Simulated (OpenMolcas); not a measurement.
# SiNH4O (SMILES N[SiH]O) at UPBE/ANO-R1 (sfX2C)

Wanted: the energy along one coordinate of SiNH4O. 

Program for the calculation: OpenMolcas 26.06.

1 further run of the same task is left out (set aside as unsound or not needed).

## Step 1: Starting point

SiNH4O has 7 atoms, charge 0, and is taken as a doublet. As SMILES, `N[SiH]O`. The shape is that of a PBE0-D4/def2-TZVP optimisation. This is one conformer, not always the lowest.

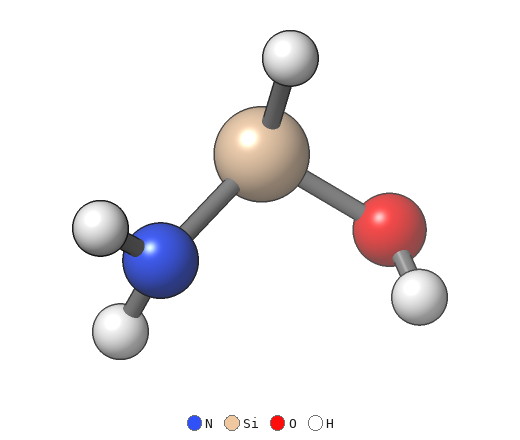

Viewed from a chosen angle; nitrogen blue, silicon light orange, oxygen red, hydrogen white.

## Step 2: The energy along one coordinate at UPBE/ANO-R1 (sfX2C)

The input, point1.xyz:

```xyz
7
R = 0.865
N     -0.709128     0.487179    -0.648275
Si     0.278872     0.097879     0.708225
O      1.608672    -0.733521     0.197225
H     -0.370128     1.106979    -1.367875
H     -1.700028     0.612079    -0.505975
H     -0.613328    -0.723021     1.591625
H      1.480900    -1.282400    -0.459000
```

The input, calc.inp:

```
* H4NOSi Kohn-Sham DFT

&GATEWAY
 Coord = point1.xyz
 Basis = ANO-R1
 Group = NoSym

&SEWARD

&SCF
 UHF
 Spin = 2
 KSDFT = PBE
 Iterations = 100
 PrOrbitals = 0
>>> ForEach K in (1, 2, 3, 4, 5, 6, 7, 8, 9)

&GATEWAY
 Coord = $CurrDir/point$K.xyz
 Basis = ANO-R1
 Group = NoSym

&SEWARD

&SCF
 UHF
 Spin = 2
 KSDFT = PBE
 Iterations = 100
 PrOrbitals = 0
 FileOrb = $Project.UhfOrb
>>> EndDo
```

Started as:

```
$ export MOLCAS_MEM=1860
$ pymolcas calc.inp > calc.log
```

The log of the run:

```text
--- Start Module: gateway ---
[...]
--- Stop Module: gateway /rc=_RC_ALL_IS_WELL_ ---
[...]
      Basis functions           66
[...]
       Convergence after  14 Iterations
[...]
::    Total KS-DFT energy                            -422.3253241442
[...]
       Convergence after   2 Iterations
[...]
::    Total KS-DFT energy                            -422.3253241442
[...]
--- Start Module: seward ---
[...]
--- Stop Module: seward /rc=_RC_ALL_IS_WELL_ ---
[...]
--- Start Module: scf ---
[...]
       Convergence after  14 Iterations
[...]
::    Total KS-DFT energy                            -422.2159514595
[...]
      Total spin, S                                     0.5003885215
[...]
      Total electronic charge=   33.000000
      Total            charge=   -0.000000
[...]
      Dipole Moment (debye):
      Origin of the operator (angstrom)=    0.6545    1.2206    1.7188
                   X= -3.8434E+00               Y=  3.2057E+00               Z=  3.8492E-01           Total=  5.0196E+00
      Quadrupole Moment (debye*angstrom):
[...]
--- Stop Module: scf /rc=_RC_ALL_IS_WELL_ ---
[...]
```

It took 3.1 min on 1 thread of Intel Xeon Platinum 8259CL at 2.50GHz (Skylake/Cascade Lake), shared host; peak memory 0.43 GiB.

The scan, from its lowest point:

```tsv
H7–O3 (Å)	energy (kJ/mol)
0.865	37.7
0.961	0.0
1.057	12.3
1.202	72.1
1.394	165.2
1.634	251.3
1.923	301.8
2.307	320.7
2.884	324.8
```

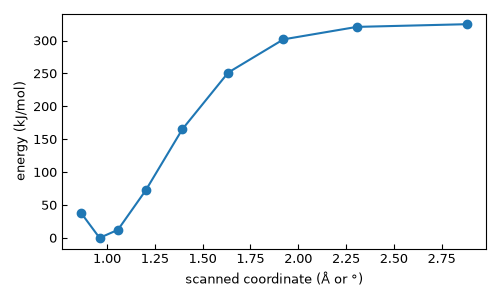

Energy along the scan.

## Step 3: Summary of results

At UPBE/ANO-R1 (sfX2C):

```
                 quantity          value
lowest energy of the scan  -422.33968 Eh
```
